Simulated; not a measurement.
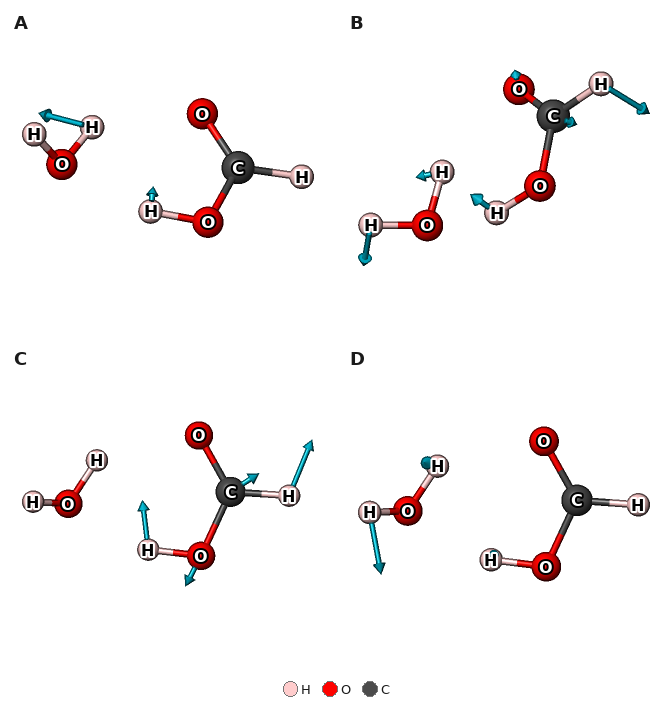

4 normal modes of one molecule or complex, as arrows. Harmonic vibrations computed with RKS PBE0-D4/def2-TZVP at a stationary point of the same level.

### Match the panels to the wavenumbers 199 cm⁻¹, 385 cm⁻¹, 647 cm⁻¹, 1250 cm⁻¹.

A: 647 cm⁻¹
B: 199 cm⁻¹
C: 1250 cm⁻¹
D: 385 cm⁻¹

Timing: the PBE0-D4/def2-TZVP vibrational analysis behind this (8 atoms in its input) took 47 s of wall time on 2 threads (processor not recorded). The program was a development build.
